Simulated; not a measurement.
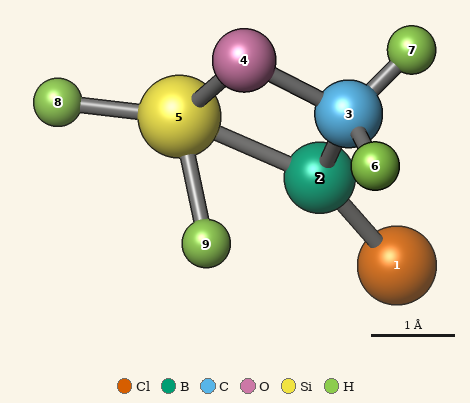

**Figure 1.** The starting structure (ball-and-stick view, seen at a tilt; atoms are numbered from 1 in the order of the input). Bond lengths as drawn: B–C 1.62 Å, B–Cl 1.74 Å, B–Si 1.89 Å, C–H 1.10 Å, C–O 1.46 Å, H–Si 1.49 to 1.60 Å and O–Si 1.68 Å.

CH4BClOSi: molecular dynamics (part 1 of 3)

CH4BClOSi, computed with UKS PBE0-D4/6-31G*.

It belongs to a series of runs on one base structure; here: dynamics from the highest image of the converged band. Figures and captions count atoms from 1; the log counts them from 0 in places.

The input
```yaml
crystal:
  periodic: [false, false, false]
  atoms:
    - { symbol: Cl, position_ang: [-2.380097, 1.211361, -0.249205] }
    - { symbol: B, position_ang: [-0.926785, 0.284568, -0.021986] }
    - { symbol: C, position_ang: [0.447531, 0.594244, 0.770109] }
    - { symbol: O, position_ang: [1.270769, -0.576684, 0.482206] }
    - { symbol: Si, position_ang: [0.090289, -1.23571, -0.50913] }
    - { symbol: H, position_ang: [0.988084, 1.494693, 0.459974] }
    - { symbol: H, position_ang: [0.263696, 0.645123, 1.851182] }
    - { symbol: H, position_ang: [0.413211, -2.458652, -1.287271] }
    - { symbol: H, position_ang: [-0.078198, -0.005243, -1.51308] }
magnetization:
  spin_polarized: true
basis:
  gaussian: { orbitals: "6-31G*" }
hamiltonian:
  xc: pbe0
  dispersion: d4
md:
  timestep: 0.5
  n_steps: 200
  ensemble: nve
  temperature: 100.0
  initial_velocities: maxwell_boltzmann
  seed: 6366
```

Command:
```bash
dft run input.yaml --threads 2 --pin off --max-ram 3072MiB --backend cpu --events-out ev --progress --plain --runs-dir out
```

Log
```
Engine: dft, x86_64-unknown-linux-gnu
Functional definition: PBE0
  parameter a = 0.25
  parameter kappa = 0.804
  parameter beta = 0.06672455060314922
  exchange = (1 - a)*pbe_x(kappa = kappa, mu = beta*pi^2/3) + a*exact_x
  correlation = pbe_c(beta = beta)
967 factors; integrals over basis functions are off by at most 4.4e-4 eV
mean field evaluation 1: about -24208.8601 eV, gradient 3.0e1 eV
mean field evaluation 2: about -24201.0679 eV, gradient 5.3e1 eV
mean field evaluation 4: about -24212.5835 eV, gradient 3.1e0 eV
mean field evaluation 8: about -24212.6572 eV, gradient 2.5e-2 eV
mean field evaluation 16: about -24212.6572 eV, gradient 3.0e-5 eV
mean field -24212.65716407 eV, -889.7987388512 hartree, gradient 3.0e-5 eV, S^2 0.000000; 0 other end points of the search recorded, 0 dependent functions left out
the calculation of the forces begins
reference -24212.65718725 eV, -889.7987397029 hartree; 27, 27 occupied and 64, 64 virtual orbitals, 967 factors
md step     0: t =     0.00 fs  T =   100.0 K  F+E_penalty+E_count = -24212.84504743 eV  E_kin = 0.090482 eV  conserved = -24212.75456543 eV  (30 SCF iters)
these checks for a lower state are left out or cut short: starts, cluster_reference, orbital_swaps, neighbouring_geometries, increment
967 factors; integrals over basis functions are off by at most 4.4e-4 eV
mean field -24212.65450114 eV, -889.7986409901 hartree, gradient 2.5e-5 eV, S^2 0.000000; 0 other end points of the search recorded, 0 dependent functions left out
the calculation of the forces begins
reference -24212.65452431 eV, -889.7986418415 hartree; 27, 27 occupied and 64, 64 virtual orbitals, 967 factors
md step     1: t =     0.50 fs  T =    97.2 K  F+E_penalty+E_count = -24212.84245341 eV  E_kin = 0.087918 eV  conserved = -24212.75453553 eV  (28 SCF iters)
[... from here on the SCF iterations and repeated set-up lines of each step are left out, up to the last step ...]
md step     2: t =     1.00 fs  T =    89.5 K  F+E_penalty+E_count = -24212.83541774 eV  E_kin = 0.080991 eV  conserved = -24212.75442629 eV  (28 SCF iters)
md step     3: t =     1.50 fs  T =    78.9 K  F+E_penalty+E_count = -24212.82569985 eV  E_kin = 0.071431 eV  conserved = -24212.75426897 eV  (28 SCF iters)
md step     4: t =     2.00 fs  T =    68.2 K  F+E_penalty+E_count = -24212.81578334 eV  E_kin = 0.061665 eV  conserved = -24212.75411805 eV  (27 SCF iters)
md step     5: t =     2.50 fs  T =    59.7 K  F+E_penalty+E_count = -24212.80803570 eV  E_kin = 0.054008 eV  conserved = -24212.75402810 eV  (27 SCF iters)
md step     6: t =     3.00 fs  T =    55.1 K  F+E_penalty+E_count = -24212.80386736 eV  E_kin = 0.049838 eV  conserved = -24212.75402962 eV  (28 SCF iters)
md step     7: t =     3.50 fs  T =    54.3 K  F+E_penalty+E_count = -24212.80327132 eV  E_kin = 0.049159 eV  conserved = -24212.75411248 eV  (26 SCF iters)
md step     8: t =     4.00 fs  T =    56.1 K  F+E_penalty+E_count = -24212.80496701 eV  E_kin = 0.050732 eV  conserved = -24212.75423466 eV  (27 SCF iters)
md step     9: t =     4.50 fs  T =    58.2 K  F+E_penalty+E_count = -24212.80704323 eV  E_kin = 0.052700 eV  conserved = -24212.75434365 eV  (28 SCF iters)
md step    10: t =     5.00 fs  T =    59.0 K  F+E_penalty+E_count = -24212.80776759 eV  E_kin = 0.053367 eV  conserved = -24212.75440059 eV  (28 SCF iters)
md step    11: t =     5.50 fs  T =    57.3 K  F+E_penalty+E_count = -24212.80619982 eV  E_kin = 0.051807 eV  conserved = -24212.75439258 eV  (28 SCF iters)
md step    12: t =     6.00 fs  T =    53.1 K  F+E_penalty+E_count = -24212.80241222 eV  E_kin = 0.048082 eV  conserved = -24212.75433010 eV  (28 SCF iters)
md step    13: t =     6.50 fs  T =    47.6 K  F+E_penalty+E_count = -24212.79733284 eV  E_kin = 0.043093 eV  conserved = -24212.75424016 eV  (27 SCF iters)
md step    14: t =     7.00 fs  T =    42.2 K  F+E_penalty+E_count = -24212.79234349 eV  E_kin = 0.038191 eV  conserved = -24212.75415218 eV  (28 SCF iters)
md step    15: t =     7.50 fs  T =    38.4 K  F+E_penalty+E_count = -24212.78881257 eV  E_kin = 0.034721 eV  conserved = -24212.75409141 eV  (28 SCF iters)
md step    16: t =     8.00 fs  T =    37.2 K  F+E_penalty+E_count = -24212.78768830 eV  E_kin = 0.033614 eV  conserved = -24212.75407420 eV  (26 SCF iters)
md step    17: t =     8.50 fs  T =    38.8 K  F+E_penalty+E_count = -24212.78923257 eV  E_kin = 0.035127 eV  conserved = -24212.75410576 eV  (27 SCF iters)
md step    18: t =     9.00 fs  T =    42.8 K  F+E_penalty+E_count = -24212.79293405 eV  E_kin = 0.038754 eV  conserved = -24212.75418009 eV  (27 SCF iters)
md step    19: t =     9.50 fs  T =    47.9 K  F+E_penalty+E_count = -24212.79761153 eV  E_kin = 0.043332 eV  conserved = -24212.75427955 eV  (27 SCF iters)
md step    20: t =    10.00 fs  T =    52.3 K  F+E_penalty+E_count = -24212.80170333 eV  E_kin = 0.047327 eV  conserved = -24212.75437665 eV  (28 SCF iters)
md step    21: t =    10.50 fs  T =    54.4 K  F+E_penalty+E_count = -24212.80370576 eV  E_kin = 0.049266 eV  conserved = -24212.75443958 eV  (31 SCF iters)
md step    22: t =    11.00 fs  T =    53.3 K  F+E_penalty+E_count = -24212.80267274 eV  E_kin = 0.048232 eV  conserved = -24212.75444120 eV  (28 SCF iters)
md step    23: t =    11.50 fs  T =    48.9 K  F+E_penalty+E_count = -24212.79862975 eV  E_kin = 0.044259 eV  conserved = -24212.75437120 eV  (28 SCF iters)
md step    24: t =    12.00 fs  T =    42.5 K  F+E_penalty+E_count = -24212.79271711 eV  E_kin = 0.038471 eV  conserved = -24212.75424570 eV  (28 SCF iters)
md step    25: t =    12.50 fs  T =    36.3 K  F+E_penalty+E_count = -24212.78692198 eV  E_kin = 0.032815 eV  conserved = -24212.75410717 eV  (28 SCF iters)
md step    26: t =    13.00 fs  T =    32.5 K  F+E_penalty+E_count = -24212.78341141 eV  E_kin = 0.029401 eV  conserved = -24212.75400993 eV  (28 SCF iters)
md step    27: t =    13.50 fs  T =    32.8 K  F+E_penalty+E_count = -24212.78369654 eV  E_kin = 0.029701 eV  conserved = -24212.75399529 eV  (26 SCF iters)
md step    28: t =    14.00 fs  T =    37.5 K  F+E_penalty+E_count = -24212.78800405 eV  E_kin = 0.033934 eV  conserved = -24212.75407008 eV  (28 SCF iters)
md step    29: t =    14.50 fs  T =    45.3 K  F+E_penalty+E_count = -24212.79517112 eV  E_kin = 0.040968 eV  conserved = -24212.75420345 eV  (28 SCF iters)
md step    30: t =    15.00 fs  T =    53.9 K  F+E_penalty+E_count = -24212.80311474 eV  E_kin = 0.048772 eV  conserved = -24212.75434310 eV  (27 SCF iters)
md step    31: t =    15.50 fs  T =    61.0 K  F+E_penalty+E_count = -24212.80963252 eV  E_kin = 0.055192 eV  conserved = -24212.75444035 eV  (28 SCF iters)
md step    32: t =    16.00 fs  T =    64.9 K  F+E_penalty+E_count = -24212.81316003 eV  E_kin = 0.058691 eV  conserved = -24212.75446884 eV  (27 SCF iters)
md step    33: t =    16.50 fs  T =    64.9 K  F+E_penalty+E_count = -24212.81319627 eV  E_kin = 0.058767 eV  conserved = -24212.75442933 eV  (28 SCF iters)
md step    34: t =    17.00 fs  T =    61.9 K  F+E_penalty+E_count = -24212.81031079 eV  E_kin = 0.055968 eV  conserved = -24212.75434304 eV  (28 SCF iters)
md step    35: t =    17.50 fs  T =    57.0 K  F+E_penalty+E_count = -24212.80582333 eV  E_kin = 0.051582 eV  conserved = -24212.75424098 eV  (27 SCF iters)
md step    36: t =    18.00 fs  T =    52.1 K  F+E_penalty+E_count = -24212.80132373 eV  E_kin = 0.047170 eV  conserved = -24212.75415364 eV  (28 SCF iters)
md step    37: t =    18.50 fs  T =    48.7 K  F+E_penalty+E_count = -24212.79819288 eV  E_kin = 0.044090 eV  conserved = -24212.75410281 eV  (28 SCF iters)
md step    38: t =    19.00 fs  T =    47.7 K  F+E_penalty+E_count = -24212.79724110 eV  E_kin = 0.043141 eV  conserved = -24212.75410049 eV  (26 SCF iters)
md step    39: t =    19.50 fs  T =    49.0 K  F+E_penalty+E_count = -24212.79851602 eV  E_kin = 0.044370 eV  conserved = -24212.75414635 eV  (27 SCF iters)
md step    40: t =    20.00 fs  T =    52.0 K  F+E_penalty+E_count = -24212.80130761 eV  E_kin = 0.047080 eV  conserved = -24212.75422782 eV  (28 SCF iters)
md step    41: t =    20.50 fs  T =    55.3 K  F+E_penalty+E_count = -24212.80434799 eV  E_kin = 0.050026 eV  conserved = -24212.75432232 eV  (28 SCF iters)
md step    42: t =    21.00 fs  T =    57.2 K  F+E_penalty+E_count = -24212.80617764 eV  E_kin = 0.051778 eV  conserved = -24212.75440007 eV  (27 SCF iters)
md step    43: t =    21.50 fs  T =    56.6 K  F+E_penalty+E_count = -24212.80561786 eV  E_kin = 0.051186 eV  conserved = -24212.75443157 eV  (27 SCF iters)
md step    44: t =    22.00 fs  T =    52.9 K  F+E_penalty+E_count = -24212.80223198 eV  E_kin = 0.047834 eV  conserved = -24212.75439750 eV  (31 SCF iters)
md step    45: t =    22.50 fs  T =    46.8 K  F+E_penalty+E_count = -24212.79661328 eV  E_kin = 0.042314 eV  conserved = -24212.75429966 eV  (27 SCF iters)
md step    46: t =    23.00 fs  T =    40.0 K  F+E_penalty+E_count = -24212.79033514 eV  E_kin = 0.036168 eV  conserved = -24212.75416705 eV  (27 SCF iters)
md step    47: t =    23.50 fs  T =    34.7 K  F+E_penalty+E_count = -24212.78548877 eV  E_kin = 0.031440 eV  conserved = -24212.75404868 eV  (27 SCF iters)
md step    48: t =    24.00 fs  T =    33.1 K  F+E_penalty+E_count = -24212.78392260 eV  E_kin = 0.029929 eV  conserved = -24212.75399351 eV  (26 SCF iters)
md step    49: t =    24.50 fs  T =    35.9 K  F+E_penalty+E_count = -24212.78648787 eV  E_kin = 0.032460 eV  conserved = -24212.75402795 eV  (27 SCF iters)
md step    50: t =    25.00 fs  T =    42.6 K  F+E_penalty+E_count = -24212.79264370 eV  E_kin = 0.038503 eV  conserved = -24212.75414050 eV  (28 SCF iters)
md step    51: t =    25.50 fs  T =    51.2 K  F+E_penalty+E_count = -24212.80062916 eV  E_kin = 0.046341 eV  conserved = -24212.75428858 eV  (28 SCF iters)
md step    52: t =    26.00 fs  T =    59.3 K  F+E_penalty+E_count = -24212.80811367 eV  E_kin = 0.053695 eV  conserved = -24212.75441910 eV  (29 SCF iters)
md step    53: t =    26.50 fs  T =    64.7 K  F+E_penalty+E_count = -24212.81301679 eV  E_kin = 0.058526 eV  conserved = -24212.75449073 eV  (28 SCF iters)
md step    54: t =    27.00 fs  T =    65.9 K  F+E_penalty+E_count = -24212.81415518 eV  E_kin = 0.059667 eV  conserved = -24212.75448805 eV  (29 SCF iters)
md step    55: t =    27.50 fs  T =    63.1 K  F+E_penalty+E_count = -24212.81150741 eV  E_kin = 0.057088 eV  conserved = -24212.75441957 eV  (28 SCF iters)
md step    56: t =    28.00 fs  T =    57.2 K  F+E_penalty+E_count = -24212.80609086 eV  E_kin = 0.051779 eV  conserved = -24212.75431182 eV  (28 SCF iters)
md step    57: t =    28.50 fs  T =    50.1 K  F+E_penalty+E_count = -24212.79956281 eV  E_kin = 0.045366 eV  conserved = -24212.75419664 eV  (28 SCF iters)
md step    58: t =    29.00 fs  T =    43.8 K  F+E_penalty+E_count = -24212.79371763 eV  E_kin = 0.039614 eV  conserved = -24212.75410339 eV  (28 SCF iters)
md step    59: t =    29.50 fs  T =    39.7 K  F+E_penalty+E_count = -24212.79001773 eV  E_kin = 0.035965 eV  conserved = -24212.75405305 eV  (27 SCF iters)
md step    60: t =    30.00 fs  T =    38.9 K  F+E_penalty+E_count = -24212.78925448 eV  E_kin = 0.035199 eV  conserved = -24212.75405539 eV  (28 SCF iters)
md step    61: t =    30.50 fs  T =    41.2 K  F+E_penalty+E_count = -24212.79139060 eV  E_kin = 0.037283 eV  conserved = -24212.75410765 eV  (27 SCF iters)
md step    62: t =    31.00 fs  T =    45.8 K  F+E_penalty+E_count = -24212.79560613 eV  E_kin = 0.041412 eV  conserved = -24212.75419459 eV  (27 SCF iters)
md step    63: t =    31.50 fs  T =    51.1 K  F+E_penalty+E_count = -24212.80054621 eV  E_kin = 0.046256 eV  conserved = -24212.75429054 eV  (27 SCF iters)
md step    64: t =    32.00 fs  T =    55.7 K  F+E_penalty+E_count = -24212.80473498 eV  E_kin = 0.050372 eV  conserved = -24212.75436327 eV  (29 SCF iters)
md step    65: t =    32.50 fs  T =    58.2 K  F+E_penalty+E_count = -24212.80707633 eV  E_kin = 0.052692 eV  conserved = -24212.75438464 eV  (28 SCF iters)
md step    66: t =    33.00 fs  T =    58.5 K  F+E_penalty+E_count = -24212.80729207 eV  E_kin = 0.052952 eV  conserved = -24212.75434055 eV  (29 SCF iters)
md step    67: t =    33.50 fs  T =    57.3 K  F+E_penalty+E_count = -24212.80612338 eV  E_kin = 0.051882 eV  conserved = -24212.75424172 eV  (31 SCF iters)
md step    68: t =    34.00 fs  T =    56.4 K  F+E_penalty+E_count = -24212.80514643 eV  E_kin = 0.051022 eV  conserved = -24212.75412486 eV  (29 SCF iters)
md step    69: t =    34.50 fs  T =    57.6 K  F+E_penalty+E_count = -24212.80619687 eV  E_kin = 0.052157 eV  conserved = -24212.75403982 eV  (28 SCF iters)
md step    70: t =    35.00 fs  T =    62.5 K  F+E_penalty+E_count = -24212.81060110 eV  E_kin = 0.056574 eV  conserved = -24212.75402712 eV  (28 SCF iters)
md step    71: t =    35.50 fs  T =    71.2 K  F+E_penalty+E_count = -24212.81855739 eV  E_kin = 0.064460 eV  conserved = -24212.75409721 eV  (29 SCF iters)
md step    72: t =    36.00 fs  T =    82.6 K  F+E_penalty+E_count = -24212.82897578 eV  E_kin = 0.074750 eV  conserved = -24212.75422540 eV  (29 SCF iters)
md step    73: t =    36.50 fs  T =    94.5 K  F+E_penalty+E_count = -24212.83985886 eV  E_kin = 0.085495 eV  conserved = -24212.75436359 eV  (28 SCF iters)
md step    74: t =    37.00 fs  T =   104.5 K  F+E_penalty+E_count = -24212.84903854 eV  E_kin = 0.094575 eV  conserved = -24212.75446332 eV  (28 SCF iters)
md step    75: t =    37.50 fs  T =   111.0 K  F+E_penalty+E_count = -24212.85493085 eV  E_kin = 0.100437 eV  conserved = -24212.75449431 eV  (28 SCF iters)
md step    76: t =    38.00 fs  T =   113.4 K  F+E_penalty+E_count = -24212.85701906 eV  E_kin = 0.102567 eV  conserved = -24212.75445217 eV  (27 SCF iters)
md step    77: t =    38.50 fs  T =   112.3 K  F+E_penalty+E_count = -24212.85593876 eV  E_kin = 0.101584 eV  conserved = -24212.75435487 eV  (28 SCF iters)
md step    78: t =    39.00 fs  T =   109.4 K  F+E_penalty+E_count = -24212.85320917 eV  E_kin = 0.098976 eV  conserved = -24212.75423306 eV  (27 SCF iters)
md step    79: t =    39.50 fs  T =   106.8 K  F+E_penalty+E_count = -24212.85075431 eV  E_kin = 0.096634 eV  conserved = -24212.75412041 eV  (28 SCF iters)
md step    80: t =    40.00 fs  T =   106.5 K  F+E_penalty+E_count = -24212.85037262 eV  E_kin = 0.096328 eV  conserved = -24212.75404473 eV  (29 SCF iters)
md step    81: t =    40.50 fs  T =   109.7 K  F+E_penalty+E_count = -24212.85328795 eV  E_kin = 0.099264 eV  conserved = -24212.75402380 eV  (29 SCF iters)
md step    82: t =    41.00 fs  T =   116.9 K  F+E_penalty+E_count = -24212.85986362 eV  E_kin = 0.105801 eV  conserved = -24212.75406220 eV  (28 SCF iters)
md step    83: t =    41.50 fs  T =   127.5 K  F+E_penalty+E_count = -24212.86952748 eV  E_kin = 0.115377 eV  conserved = -24212.75415063 eV  (28 SCF iters)
md step    84: t =    42.00 fs  T =   140.0 K  F+E_penalty+E_count = -24212.88092290 eV  E_kin = 0.126656 eV  conserved = -24212.75426654 eV  (29 SCF iters)
md step    85: t =    42.50 fs  T =   152.4 K  F+E_penalty+E_count = -24212.89227042 eV  E_kin = 0.137893 eV  conserved = -24212.75437775 eV  (29 SCF iters)
md step    86: t =    43.00 fs  T =   162.9 K  F+E_penalty+E_count = -24212.90187915 eV  E_kin = 0.147430 eV  conserved = -24212.75444927 eV  (29 SCF iters)
md step    87: t =    43.50 fs  T =   170.5 K  F+E_penalty+E_count = -24212.90868988 eV  E_kin = 0.154235 eV  conserved = -24212.75445484 eV  (29 SCF iters)
md step    88: t =    44.00 fs  T =   174.9 K  F+E_penalty+E_count = -24212.91267305 eV  E_kin = 0.158284 eV  conserved = -24212.75438870 eV  (29 SCF iters)
md step    89: t =    44.50 fs  T =   177.5 K  F+E_penalty+E_count = -24212.91489882 eV  E_kin = 0.160625 eV  conserved = -24212.75427348 eV  (31 SCF iters)
md step    90: t =    45.00 fs  T =   180.2 K  F+E_penalty+E_count = -24212.91717611 eV  E_kin = 0.163021 eV  conserved = -24212.75415481 eV  (28 SCF iters)
md step    91: t =    45.50 fs  T =   184.9 K  F+E_penalty+E_count = -24212.92134300 eV  E_kin = 0.167259 eV  conserved = -24212.75408371 eV  (28 SCF iters)
md step    92: t =    46.00 fs  T =   192.7 K  F+E_penalty+E_count = -24212.92848531 eV  E_kin = 0.174393 eV  conserved = -24212.75409244 eV  (28 SCF iters)
md step    93: t =    46.50 fs  T =   203.6 K  F+E_penalty+E_count = -24212.93844469 eV  E_kin = 0.184266 eV  conserved = -24212.75417879 eV  (28 SCF iters)
md step    94: t =    47.00 fs  T =   216.1 K  F+E_penalty+E_count = -24212.94985404 eV  E_kin = 0.195547 eV  conserved = -24212.75430751 eV  (28 SCF iters, 3 dispersion substeps)
```

Timing: the PBE0-D4/6-31G* dynamics run behind this (9 atoms in its input) took 6.8 min of wall time on 2 threads of Intel Xeon 6975P-C (Granite Rapids), with a peak memory of 0.29 GiB. The host was shared, and the program was a development build.
